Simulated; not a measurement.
# Cs2TcBr6 (started from the K2PtCl6 type) (Fm-3m): Hubbard U and Hund's J by constrained RPA

How strongly is the local Coulomb interaction screened in Cs2TcBr6 (started from the K2PtCl6 type) (Fm-3m)?

Method: non-magnetic LDA, then constrained RPA, plane waves, PAW.

The structure was built from a prototype and need not be the compound's stable phase.

## 1. Starting point

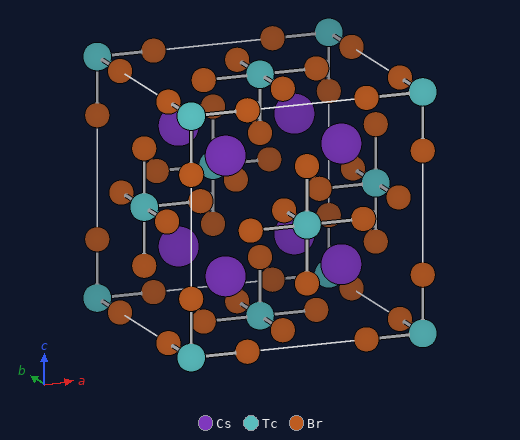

The cell as given, slightly off an axis (caesium purple, technetium teal, bromine orange). This picture shows the conventional cell, with its axes. Some periodic images of atoms are drawn too.

Coordinates:

```cif
data_structure
_symmetry_space_group_name_H-M 'P 1'
_symmetry_Int_Tables_number 1
_cell_length_a 7.2020
_cell_length_b 7.2020
_cell_length_c 7.2020
_cell_angle_alpha 60.000
_cell_angle_beta 60.000
_cell_angle_gamma 60.000
_cell_volume 264.15
loop_
_atom_site_label
_atom_site_type_symbol
_atom_site_fract_x
_atom_site_fract_y
_atom_site_fract_z
_atom_site_occupancy
Cs1 Cs 0.25000 0.25000 0.25000 1
Cs2 Cs 0.75000 0.75000 0.75000 1
Tc3 Tc 0.00000 0.00000 0.00000 1
Br4 Br 0.24303 0.24303 0.75697 1
Br5 Br 0.75697 0.75697 0.24303 1
Br6 Br 0.24303 0.75697 0.24303 1
Br7 Br 0.75697 0.24303 0.75697 1
Br8 Br 0.75697 0.24303 0.24303 1
Br9 Br 0.24303 0.75697 0.75697 1
```

The structure was relaxed with LDA. The structure type comes from a generator and need not be one that this composition takes. The structure was generated from a model, not taken from a measurement. The runs that relaxed it are not among those shown. The program's search for lower electronic states was switched off, so nothing shows that the state found is the lowest. Spin-orbit coupling is left out unless a step names it. The default PAW set here is soft_2. Its files were made with PBE.

## 2. LDA bands and orbital weights

This step: DFT, LDA, plane waves, PAW.

The input, input.yaml:

```yaml
crystal:
  lattice:
    - [5.09259338, 0.0, 5.09259338]
    - [5.09259338, 5.09259338, 0.0]
    - [0.0, 5.09259338, 5.09259338]
  atoms:
    - { symbol: Cs, position: [0.25, 0.25, 0.25] }
    - { symbol: Cs, position: [0.75, 0.75, 0.75] }
    - { symbol: Tc, position: [0.0, 0.0, 0.0] }
    - { symbol: Br, position: [0.2430326416, 0.2430326416, 0.7569673584] }
    - { symbol: Br, position: [0.7569673584, 0.7569673584, 0.2430326416] }
    - { symbol: Br, position: [0.2430326416, 0.7569673584, 0.2430326416] }
    - { symbol: Br, position: [0.7569673584, 0.2430326416, 0.7569673584] }
    - { symbol: Br, position: [0.7569673584, 0.2430326416, 0.2430326416] }
    - { symbol: Br, position: [0.2430326416, 0.7569673584, 0.7569673584] }
kpoints:
  mp_grid: { grid: [4, 4, 4] }
  band_path:
    path:
      - [[0.0, 0.0, 0.0], [0.5, 0.0, 0.5], [0.625, 0.25, 0.625]]
      - [[0.375, 0.375, 0.75], [0.0, 0.0, 0.0], [0.5, 0.5, 0.5], [0.5, 0.25, 0.75], [0.5, 0.0, 0.5]]
    npoints: 10
hamiltonian:
  xc: lda
scf:
  occupations: { method: gaussian, width: 0.08 }
  n_extra_bands: 19
  max_iter: 150
  lower_state_search: "off"
output:
  eigenvalues: true
  forces: true
  stress: true
  fatbands: true
  write_density: true
  write_potential: true
  elf: true
  volumetric_format: npy
```

Launch:

```bash
$ dft run input.yaml --threads 4 --pin off --max-ram 14745MiB --backend cpu --events-out ev --progress --plain --runs-dir out
```

Numbers of over 12 decimals in the logs are rounded to 6 here.

The program printed:

```text
scf.n_extra_bands = 19 over 38 filled bands (N_el = 75.0): the run solves 57 bands
Engine: dft, aarch64-unknown-linux-gnu
Pseudopotentials: kind: paw
Pseudopotential: Cs, paw, valence charge 9, recommended cutoff 420 eV (normal), Cs.paw
Pseudopotential: Tc, paw, valence charge 15, recommended cutoff 500 eV (normal), Tc.paw
Pseudopotential: Br, paw, valence charge 7, recommended cutoff 420 eV (normal), Br.paw
Functional definition: SPW92
  exchange = slater_x
  correlation = pw_c
Crystal: 9 atoms, lattice volume = 264.148 Å³
Basis set: ecut = 500 eV, 6735 PW (Γ)
Bands: 57, of which v1, the nominal top of the filled ones, is band 38 counted from 1 (37 counted from 0)
Symmetry: 48 space group operations
Space group: Fm-3m (ITA 225), of the structure as read, at distance tolerance 6.4e-5 Å
k-points: 8 of 64
Non-local potential: Cs, projectors of the file, l = 0: 3, l = 1: 2, l = 2: 2, l = 3: 2
Non-local potential: Tc, projectors of the file, l = 0: 3, l = 1: 3, l = 2: 2, l = 3: 2
Non-local potential: Br, projectors of the file, l = 0: 2, l = 1: 2, l = 2: 2
PAW form: soft (Blöchl's): semilocal exchange-correlation on the pseudo side does not see the compensation charge
PAW frozen core: Cs, regenerated for the run's functional, and the local potential with it (the file was generated under x = pbe(κ = 0.804, μ = 0.219515), c = pbe(β = 0.066725))
PAW frozen core: Tc, regenerated for the run's functional, and the local potential with it (the file was generated under x = pbe(κ = 0.804, μ = 0.219515), c = pbe(β = 0.066725))
PAW frozen core: Br, regenerated for the run's functional, and the local potential with it (the file was generated under x = pbe(κ = 0.804, μ = 0.219515), c = pbe(β = 0.066725))
PAW one-centre angular grid: Cs, 194 points (default); XC on 64 Gauss nodes
PAW one-centre angular grid: Tc, 590 points (default); XC on 64 Gauss nodes
PAW one-centre angular grid: Br, 110 points (default); XC on 64 Gauss nodes
Initial density: superposition of atomic densities (chi_scale 0.1, normalization cell, long waves kept (reshape's long-wave potential 0.00 eV rms))
Initial wavefunctions: pseudopotential atomic-orbital guess
Functional: x = slater, c = lda
SCF iter   1: F=—  HF=-32468.696164 eV  |F-HF|=—  |Δ(HF+E_count)|=         —  Δρ=7.23e-2  dr2=3.74e1  ethr=3.10e-3  ⟨swp⟩=8.1  Hψ=2342  notcnv=0  defer=37
preconditioner: auto → Kerker (q_TF=auto, 2.212 Å⁻¹)  [metal: Δε(μ)=0.030 eV  Ē_g=11.393 eV  σ=0.080 eV  W_gap=0.21  n_scr=58 (ndim 8)  ℏωp=18.1 eV  f_vac=0.000  D(μ)=24.04/eV (n_scr^D=306)]
SCF iter   2: F=—  HF=-32465.846448 eV  |F-HF|=—  |Δ(HF+E_count)|=    2.85e0  Δρ=3.83e-2  dr2=1.18e1  ethr=3.10e-3  ⟨swp⟩=2.9  Hψ=702  notcnv=0  defer=93
SCF iter   3: F=—  HF=-32463.917839 eV  |F-HF|=—  |Δ(HF+E_count)|=    1.93e0  Δρ=1.48e-2  dr2=1.53e0  ethr=3.10e-3  ⟨swp⟩=3.0  Hψ=765  notcnv=0  defer=93
SCF iter   4: F=—  HF=-32463.576028 eV  |F-HF|=—  |Δ(HF+E_count)|=   3.42e-1  Δρ=3.47e-3  dr2=7.73e-2  ethr=2.03e-3  ⟨swp⟩=2.6  Hψ=615  notcnv=0  defer=89
SCF iter   5: F=—  HF=-32463.554482 eV  |F-HF|=—  |Δ(HF+E_count)|=   2.15e-2  Δρ=2.28e-3  dr2=3.16e-2  ethr=1.03e-4  ⟨swp⟩=2.4  Hψ=647  notcnv=0  defer=89
SCF iter   6: F=—  HF=-32463.551742 eV  |F-HF|=—  |Δ(HF+E_count)|=   2.74e-3  Δρ=1.33e-3  dr2=9.84e-3  ethr=4.21e-5  ⟨swp⟩=1.8  Hψ=534  notcnv=0  defer=88
SCF iter   7: F=—  HF=-32463.550396 eV  |F-HF|=—  |Δ(HF+E_count)|=   1.35e-3  Δρ=4.13e-4  dr2=8.41e-4  ethr=1.31e-5  ⟨swp⟩=2.0  Hψ=512  notcnv=0  defer=88
SCF iter   8: F=—  HF=-32463.550285 eV  |F-HF|=—  |Δ(HF+E_count)|=   1.11e-4  Δρ=6.06e-5  dr2=1.60e-5  ethr=1.12e-6  ⟨swp⟩=2.1  Hψ=485  notcnv=0  defer=88
SCF iter   9: F=—  HF=-32463.550172 eV  |F-HF|=—  |Δ(HF+E_count)|=   1.13e-4  Δρ=1.01e-5  dr2=6.82e-7  ethr=2.13e-8  ⟨swp⟩=2.2  Hψ=667  notcnv=0  defer=88
SCF iter  10: F=-32463.550172 eV  HF=-32463.550172 eV  |F-HF|=1.65e-8  |Δ(HF+E_count)|=   2.38e-8  Δρ=2.14e-6  dr2=3.93e-8  ethr=1.33e-10  ⟨swp⟩=22.5  Hψ=4472  notcnv=0
SCF 1 converged in 10 iterations: F = -32463.550172 eV  dr2 = 3.93e-8
  greatest PAW one-centre occupation: 0.991 electrons in one spin orbital (limit 2), on the Tc atom at site 2 (counted from 0), in its partial waves of l = 0
NSCF: frozen V_eff on 62 k-points
SCF converged after 10 iterations
Free energy (F): -32463.550172 eV
Harris-Foulkes:  -32463.550172 eV  (|F-HF|=1.65e-8)
Internal energy: -32463.508935 eV  (E = F + TS)
E sigma→0 (E₀):  -32463.529553 eV
Entropy (-TS):   -0.041237 eV (-4.582 meV/atom)
Fermi energy:    5.522894 eV
--- Per-component energies (eV) ---
  E_band       = -402.831470
  E_kinetic    = 1715.053015
  E_local      = -4337.061396  (includes V_loc(G=0)·N_el)
  E_nonlocal   = 790.077378
  E_hartree    = 1425.772792
  E_xc         = -2151.830461
  E_vxc        = -1178.017750  (∫ρ·V_xc dr)
  E_paw        = -25934.573010  (= ΣΔE_a)
  E_vpaw       = -244.419641  (= ΣTr[D̂ρ^β])
  E_aug_tail   = 0.000006  (compensation charges beyond the density's cutoff)
  E_ewald      = -3973.239160
  E_core_change = 2.291901  (= ΣΔE_core)
  E_smearing   = -0.041237  (= −TS)
  E_closure    = 0.000000  (closes the sum)
  Σ components = -32463.550172   (vs F -32463.550172, Δ=0.00e0)
--- Forces (eV/Å), atoms counted from 1 ---
  atom   1  Cs    -0.00000000     0.00000000    -0.00000000
  atom   2  Cs    -0.00000000     0.00000000     0.00000000
  atom   3  Tc    -0.00000000    -0.00000000    -0.00000000
  atom   4  Br    -0.00134135     0.00000000     0.00000000
  atom   5  Br     0.00134135    -0.00000000    -0.00000000
  atom   6  Br    -0.00000000     0.00000000    -0.00134135
  atom   7  Br     0.00000000    -0.00000000     0.00134135
  atom   8  Br    -0.00000000    -0.00134135     0.00000000
  atom   9  Br     0.00000000     0.00134135    -0.00000000
  max |Σ_I F_I| component: 4.63e-18 eV/Å
--- Stress (GPa, compression-positive) ---
        0.007070      -0.000000      -0.000000
        0.000000       0.007070       0.000000
       -0.000000      -0.000000       0.007070
  P = ⅓ Tr σ = 0.0071 GPa (0.071 kbar)
--- Band table (eV; the first three rows and the last of 8) ---
  k-point 0: bands = [... 34 lower, 4.5603, 4.5603, 5.2956, 5.2956, 5.2956, 8.4336, 8.4336, 9.6223, ... 15 higher]
  k-point 1: bands = [... 34 lower, 4.3064, 4.3947, 5.3498, 5.4377, 5.4377, 8.1853, 8.1853, 10.1629, ... 15 higher]
  k-point 2: bands = [... 34 lower, 4.2390, 4.2390, 5.3566, 5.5197, 5.5197, 8.0083, 8.0083, 11.1092, ... 15 higher]
  k-point 7: bands = [... 34 lower, 4.1082, 4.1082, 5.4969, 5.4969, 5.7899, 7.4493, 8.1038, 11.8219, ... 15 higher]
```

The job ended after 25 s (4 threads of Arm Neoverse V1, shared host; peak memory 1.1 GiB; 95 s of CPU time).

In the SCF lines HF is the Harris–Foulkes energy and dr2 the Hartree energy of the density residual, in eV; the loop may stop once dr2 is under the threshold and the program's other checks hold. Hψ counts applications of the Hamiltonian.

This step gave:

| Item | Value |
| --- | --- |
| pressure | 0.007070 GPa |

Electronic bands along the path, in eV, zero at the Fermi level:

```tsv
point	band 35	band 36	band 37	band 38	band 39	band 40	band 41	band 42
Γ	-0.96	-0.96	-0.23	-0.23	-0.23	2.91	2.91	4.10
X	-1.56	-1.00	-0.43	0.27	0.27	1.57	2.90	5.87
U	-1.50	-1.19	-0.23	0.17	0.21	1.86	2.68	5.98
jump to K	-1.50	-1.19	-0.23	0.17	0.21	1.86	2.68	5.98
Γ	-0.96	-0.96	-0.23	-0.23	-0.23	2.91	2.91	4.10
L	-1.28	-1.28	-0.17	0.00	0.00	2.49	2.49	5.59
W	-1.41	-1.41	-0.03	-0.03	0.27	1.93	2.58	6.30
X	-1.56	-1.00	-0.43	0.27	0.27	1.57	2.90	5.87
```

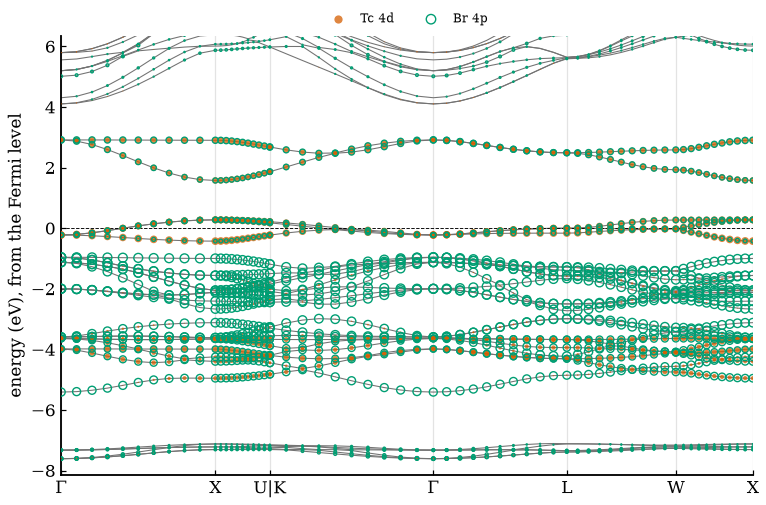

Electronic bands along the path; dots are coloured as in the legend, and their area grows with the weight.

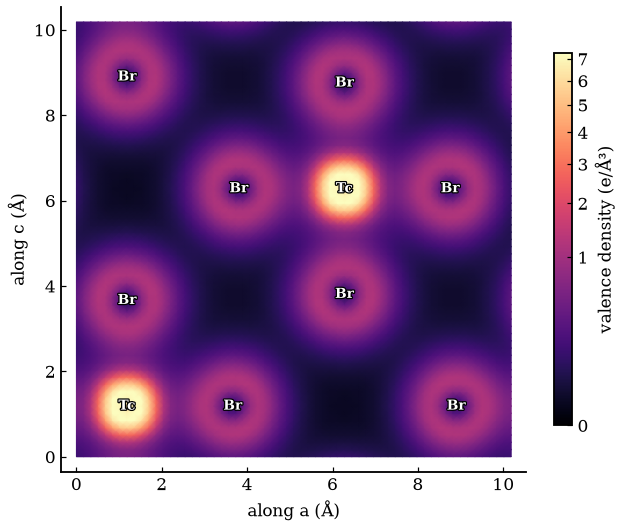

Valence density in the ac plane of the conventional cell at fractional y = 0.000, with atoms of Tc and Br within 0.2 Å of it. It is the smooth field of the valence electrons, not physical close to the nuclei. The map starts off the cell's origin, so that atoms lie inside it. The colour scale is stretched toward low values.

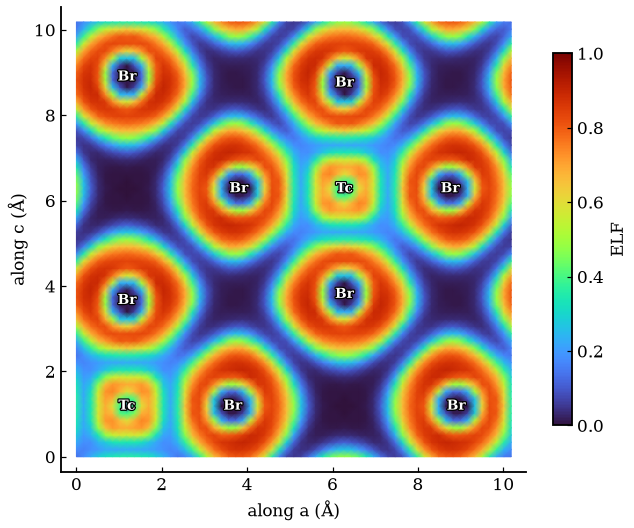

ELF in the ac plane of the conventional cell at fractional y = 0.000, with atoms of Tc and Br within 0.2 Å of it. It is the smooth field of the valence electrons, not physical close to the nuclei. The map starts off the cell's origin, so that atoms lie inside it.

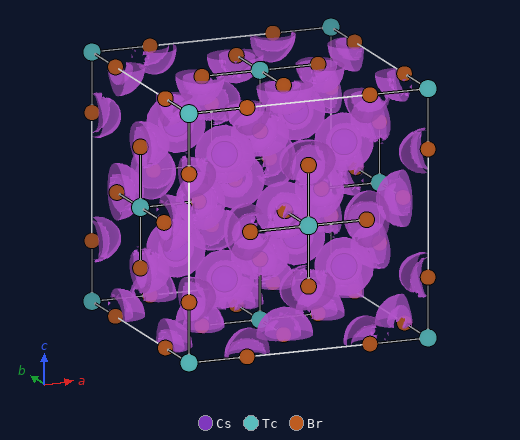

Surface of ELF = 0.82.

## 3. Constrained RPA: Tc t2g, bands v2 to c1, 2×2×2 mesh, medium accuracy

Constrained RPA screens the interaction with every transition except those inside the target bands, which a later many-body model would treat itself.

This step: constrained RPA on LDA, plane waves, PAW.

input.yaml, the sections that differ from step 2:

```yaml
kpoints:
  mp_grid: { grid: [4, 4, 4] }
output:
  crpa:
    kmesh: [2, 2, 2]
    target_bands: [v2, c1]
    projections: [{ species: Tc, l: d, shell: 4, orbitals: [dxz, dyz, dxy] }]
  local_orbitals:
    kmesh: [4, 4, 4]
    orbitals: [{ species: Tc, l: d, shell: 4, orbitals: [dxz, dyz, dxy] }]
    window: { bands: [v2, c1] }
    seedname: lo
# crystal, hamiltonian, scf: as in step 2
```

The program printed:

```text
[...]
Crystal: 9 atoms, lattice volume = 264.148 Å³
Basis set: ecut = 500 eV, 6735 PW (Γ)
Bands: 57, of which v1, the nominal top of the filled ones, is band 38 counted from 1 (37 counted from 0)
Symmetry: 48 space group operations
[...]
k-points: 8 of 64
[...]
SCF iter   1: F=—  HF=-32468.696083 eV  |F-HF|=—  |Δ(HF+E_count)|=         —  Δρ=7.23e-2  dr2=3.74e1  ethr=3.10e-3  ⟨swp⟩=8.1  Hψ=2342  notcnv=0  defer=37
[...]
SCF iter  10: F=-32463.550172 eV  HF=-32463.550172 eV  |F-HF|=1.73e-8  |Δ(HF+E_count)|=   2.59e-8  Δρ=2.13e-6  dr2=4.01e-8  ethr=1.33e-10  ⟨swp⟩=16.4  Hψ=2573  notcnv=0
SCF 1 converged in 10 iterations: F = -32463.550172 eV  dr2 = 4.01e-8
[...]
NSCF: frozen V_eff on 11 k-points
[...]
cRPA screening: q 1/8
cRPA screening: q 2/8
cRPA screening: q 6/8 (q-point 4)
SCF converged after 10 iterations
Free energy (F): -32463.550172 eV
[...]
Internal energy: -32463.508935 eV  (E = F + TS)
E sigma→0 (E₀):  -32463.529553 eV
Entropy (-TS):   -0.041237 eV (-4.582 meV/atom)
Fermi energy:    5.522895 eV
[...]
--- Band table (eV; the first three rows and the last of 8) ---
  k-point 0: bands = [... 34 lower, 4.5603, 4.5603, 5.2956, 5.2956, 5.2956, 8.4336, 8.4336, 9.6223, ... 15 higher]
  k-point 1: bands = [... 34 lower, 4.3064, 4.3947, 5.3498, 5.4377, 5.4377, 8.1853, 8.1853, 10.1629, ... 15 higher]
  k-point 2: bands = [... 34 lower, 4.2390, 4.2390, 5.3566, 5.5197, 5.5197, 8.0083, 8.0083, 11.1092, ... 15 higher]
  k-point 7: bands = [... 34 lower, 4.1082, 4.1082, 5.4969, 5.4969, 5.7899, 7.4493, 8.1038, 11.8219, ... 15 higher]
--- cRPA (band scheme, projected local orbitals): target bands 37..39 (1-based), 3 Wannier function(s), 2×2×2 mesh, 78 bands' worth read of 83 solved, ecut_chi 136.0 eV, v(q+G=0) probe_charge, pair densities all_electron ---
  bands read: the sum over 78 bands ends inside a degenerate multiplet in 8 slots, whose members it reads at an even weight; the widest, k=0: bands 78 to 80 (counted from 1) at 1/3 each
  χ-basis size per q: N_G = 941..960
  window electrons = 3.0000, filled by tetrahedron_uncorrected; constrained ε̄⁻¹(q = 0, 0) head = 0.189870; min gauge Gram eig = 0.6368
  Kanamori averages over each shell's own Wannier functions (sites counted from 0, functions from 1):
    Site 2, 4D, 3 of 5 d orbitals (Wannier functions 1, 2, 3; wannier90's mr 2, 3, 5):
      screened: U = 2.4394 eV, U' = 1.9057 eV, J = 0.2280 eV
      screened, to within: U = 9.0e-3 eV, U' = 9.0e-3 eV, J = 9.5e-4 eV
      bare: V = 10.3595 eV, V' = 9.5623 eV, J = 0.3359 eV
  Hermiticity witness max|P − P†| over intra, direct and exchange elements: 5.33e-15 eV (screened), 5.46e-27 eV (bare)
  Reality witness max|Im| over intra, direct and exchange elements: 4.18e-17 eV (screened), 1.53e-16 eV (bare)
```

Wall time 52 s (4 threads); peak memory 1.3 GiB; 3 min of CPU time.

Numbers from this step:

```yaml
u: 2.439 eV
u_prime_inter_orbital: 1.906 eV
j: 0.2280 eV
bare_v: 10.36 eV
bare_j: 0.3359 eV
stated_bound_on_u: 0.008954 eV
u_over_bare_v: 0.2355
electrons_in_the_window: 3.000
head_of_the_constrained_inverse_dielectric_matrix: 0.1899
least_eigenvalue_of_the_projection_s_overlap: 0.6368
target_functions: 3
bands_in_the_sums: 78
r_m_s_miss_of_the_model_bands: 0.004528 eV
width_of_the_target_bands: 0.7023 eV
weight_of_the_projected_orbitals_in_the_window: 0.6673
```

On the Tc t2g shell, screening brings the on-site interaction from 10.4 eV down to U = 2.44 eV.

Kanamori averages over each shell's functions. Crpa shells, by row:

```tsv
site	element	shell	orbitals	U (eV)	U' (eV)	J (eV)	bare V (eV)	bare V' (eV)	bare J (eV)	bound on U (eV)
3	Tc	4D	3	2.439	1.906	0.228	10.36	9.562	0.3359	0.008954
```

Density-density elements U_iijj, eV. U matrix, by row:

```tsv
orbital	Tc3 dxz	Tc3 dyz	Tc3 dxy
Tc3 dxz	2.439	1.906	1.906
Tc3 dyz	1.906	2.439	1.906
Tc3 dxy	1.906	1.906	2.439
```

Exchange elements U_ijji, eV. J matrix, by row:

```tsv
orbital	Tc3 dxz	Tc3 dyz	Tc3 dxy
Tc3 dxz	-	0.228	0.228
Tc3 dyz	0.228	-	0.228
Tc3 dxy	0.228	0.228	-
```

Projected local orbitals of the target window. The electronic bands at the labelled points (eV, zero at the Fermi level; # counts the bands kept):

```tsv
point	#1	#2	#3
Γ	-0.23	-0.23	-0.23
X	-0.43	0.27	0.27
U	-0.23	0.19	0.21
jump to K	-0.23	0.19	0.21
Γ	-0.23	-0.23	-0.23
L	-0.17	0.00	0.00
W	-0.03	-0.03	0.27
X	-0.43	0.27	0.27
```

The same for Kohn-Sham, solved directly:

```tsv
point	#1	#2	#3
Γ	-0.23	-0.23	-0.23
X	-0.43	0.27	0.27
U	-0.23	0.17	0.21
K	-0.23	0.17	0.21
Γ	-0.23	-0.23	-0.23
L	-0.17	0.00	0.00
W	-0.03	-0.03	0.27
X	-0.43	0.27	0.27
```

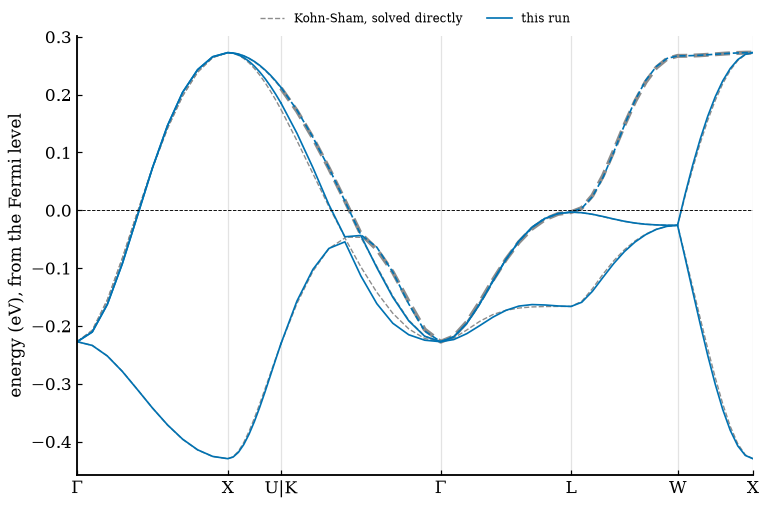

Electronic bands along the path; dashed: Kohn-Sham, solved directly.

Onsite levels, by row:

```tsv
orbital	level less Fermi level (eV)
Tc3 dxz	-0.0113
Tc3 dyz	-0.0113
Tc3 dxy	-0.0113
```

Largest distinct elements between sites. Hoppings, by row:

```tsv
from	to	cell	distance (Å)	t (eV)
Tc3 dxz	Tc3 dxz	0 1 -1	7.202	-0.0758
Tc3 dxy	Tc3 dxy	0 -1 1	7.202	0.0124
Tc3 dyz	Tc3 dxz	0 -1 0	7.202	0.0108
Tc3 dyz	Tc3 dyz	-2 2 0	14.4	-0.0084
Tc3 dxy	Tc3 dxy	-1 -1 1	10.19	0.0031
Tc3 dyz	Tc3 dxz	-2 1 0	12.47	0.0013
Tc3 dyz	Tc3 dxz	2 0 -2	14.4	-9.00e-4
Tc3 dxz	Tc3 dxz	-1 1 1	10.19	9.00e-4
Tc3 dxy	Tc3 dxy	0 0 2	14.4	3.00e-4
Tc3 dxz	Tc3 dxz	-1 0 2	12.47	2.00e-4
Tc3 dxy	Tc3 dxy	-1 2 1	16.1	1.00e-4
Tc3 dyz	Tc3 dyz	3 -1 -1	17.64	1.00e-4
```

(Continued in part 2 of 3.)

[Paths, hosts, dates, memory and timing lines, banners, echoed tables and standing remarks are left out of the program output.]

[Logs are printed without paths, hosts, clocks, repeated set-up lines and the standing remarks that a program may print on its own settings, such as how far it seeks lower states.]

[Runs of the session that timed out or met a known fault of the program may be left out.]

[Hosts, paths, dates, database ids (printed as entryN), source tags and the programs' standing remarks are cut or masked in the printed files.]
